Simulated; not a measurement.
# Does disorder add resistance in series? Rh(111) layers with 75 % Al

Two lengths of the disordered region are known. What area resistance does the third give?

How it was computed: unnamed code, plane waves with PAW datasets at their recommended cutoffs (420 eV for most), Fermi-Dirac smearing; ballistic transmission by layer matching. The area resistance is RA = A (h/2e²)(1/T − 1/N), with T the zone-mean transmission per spin and N the lead's channels, both averaged over a few energies near the Fermi level; for magnets each spin is taken apart, with h/e², and the two conduct in parallel. Lateral cell 2x2, PBE, a fresh random draw for each length.

Results; the value marked ? is to be predicted:

```tsv
length (Å)	channels N	RA (fΩ m²)
8.78	7.033	2.02
17.6	6.960	2.35
26.3	6.960	?
```

**Fit on the rows shown.**

Ohm's law makes RA linear in the length: the slope is (2.35 − 2.02)/(17.6 − 8.78) = 0.0376 fΩ m² per Å, or 38 µΩ cm. Then 2.35 + 0.0376 × 8.78. Predicted: 2.68 fΩ m².

What the run gave:

2.42 fΩ m², so the prediction is 11 % too high. The three lengths together give 23 µΩ cm. The two increments are 0.33 and 0.070 fΩ m²; with one draw for each length, their difference can't be told from scatter.

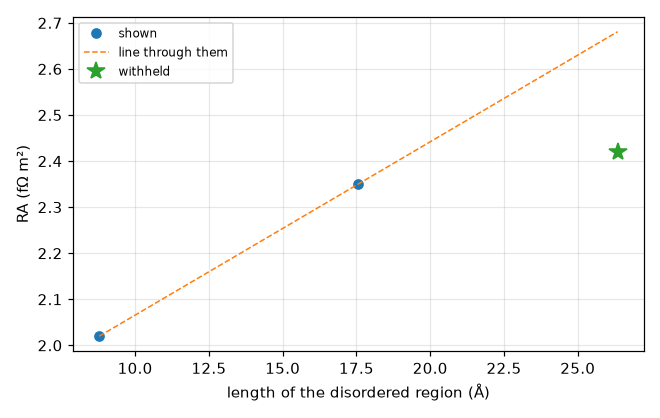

Area resistance against length.

**Limits.** The scatterers repeat sideways with the small cell. The slope is a raw one; a model of isotropic scattering puts it 1.02 times the bulk value over these lengths. Atoms sit unrelaxed on the host's lattice, and the pair may not mix at random in practice.

Measured cost of this study's runs, whether or not they are used above (SCF and transmission, PBE, k-mesh 5×5×1, cutoff 420 eV), all on 4 threads of Arm Neoverse V1, shared host:

| formula | atoms | wall time |
| --- | --- | --- |
| Al3Rh7 | 40 | 6.8 min |
| Al3Rh4 | 56 | 11 min |
| AlRh | 72 | 16 min |

[Logs are printed without paths, hosts, clocks, repeated set-up lines and the standing remarks that a program may print on its own settings, such as how far it seeks lower states.]
